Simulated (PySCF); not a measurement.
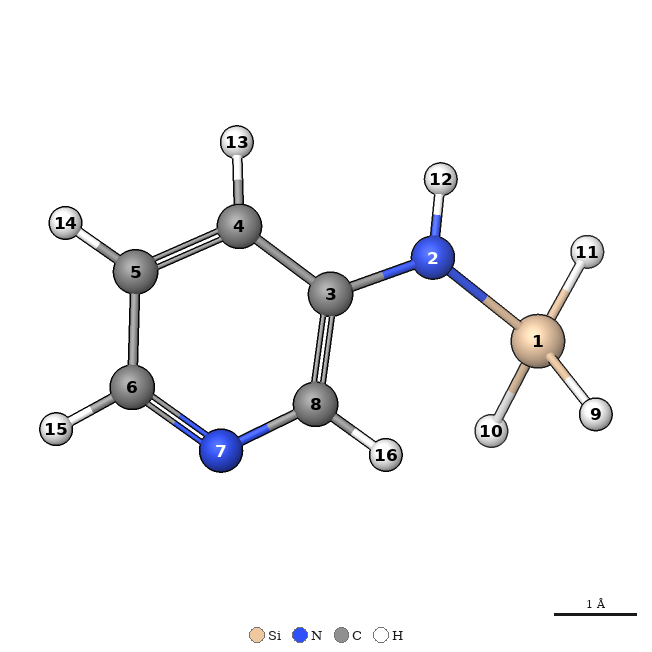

The view is orthographic, and the bar gives the scale. Geometry: a frame of a GFN2-xTB molecular-dynamics simulation, not a minimum.

Reconstruct the coordinates (Å) as seen: x to the right, y up, z towards the viewer, origin at the mean of the atomic positions.

```xyz
16
C5H8N2Si
Si   2.62  -0.23  -0.90
N    1.32   0.80  -0.13
C    0.06   0.35   0.29
C   -1.06   1.18   0.40
C   -2.33   0.62   0.58
C   -2.37  -0.80   0.67
N   -1.28  -1.58   0.60
C   -0.12  -1.01   0.53
H    3.33  -1.13   0.16
H    2.04  -1.33  -1.87
H    3.22   0.87  -1.74
H    1.42   1.76  -0.33
H   -1.09   2.22  -0.07
H   -3.20   1.22   0.61
H   -3.31  -1.31   0.65
H    0.74  -1.63   0.55
```

Cost: the PBE0/pcSseg-1 NMR shielding run behind this (16 atoms in its input) took 61 s of wall time on one thread (processor not recorded).
